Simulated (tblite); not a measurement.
```xyz
17
charge 0, multiplicity 1
C    -2.3373   -0.4035    1.1012
C    -2.3652    0.5157    0.1462
Si   -0.8673    1.0856   -0.8421
N     0.5587    0.2632   -0.2282
C     1.2216   -0.7821   -0.8048
C     2.2427   -1.1922    0.0005
C     2.1930   -0.3468    1.1294
F     3.0283   -0.4013    2.1829
C     1.1615    0.5290    0.9718
H    -3.2199   -0.7019    1.6461
H    -1.4216   -0.8992    1.3829
H    -3.3144    0.9812   -0.0914
H    -0.9465    0.6989   -2.2507
H    -0.6252    2.5197   -0.6667
H     0.9121   -1.1613   -1.7579
H     2.9430   -1.9831   -0.1741
H     0.8156    1.3143    1.6116
```

Work out the structure from the coordinates.

The molecule is C6H8FNSi. Its SMILES string is `C=C[SiH2]n1ccc(F)c1`. Independent rings (smallest set): 1 of 5 members, 1 of them aromatic. Among its groups: alkene, C–F bond, Si–H bond, Si–N bond. This geometry has C1 symmetry. Coordination: 6 C trigonal planar; 1 Si tetrahedral; 1 N trigonal planar.

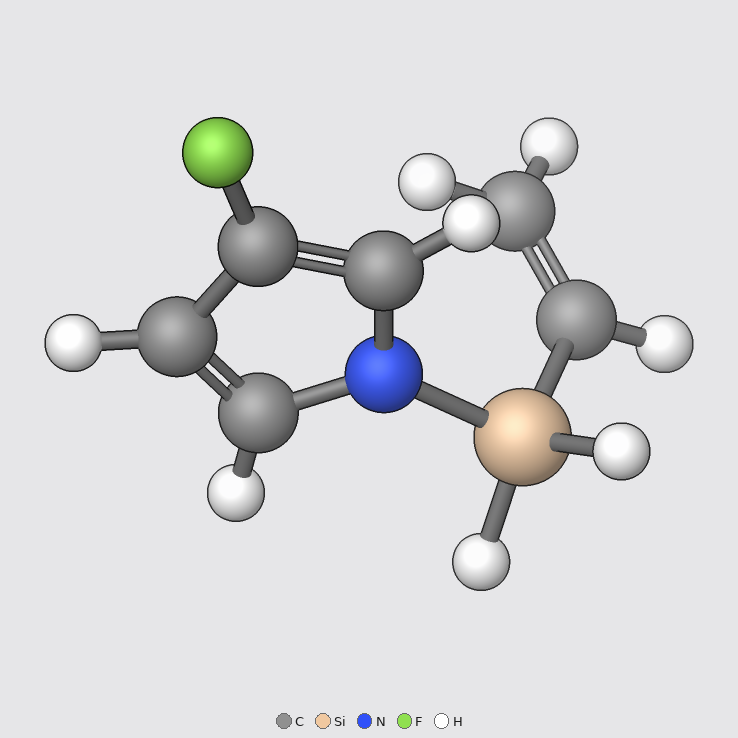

Source: calculation with tblite.

Timing: the GFN2-xTB harmonic vibrations run behind this (17 atoms in its input) took 0.56 s on one thread of Arm Neoverse V2, with a peak memory of 0.18 GiB. The host was shared, so the time is rough.
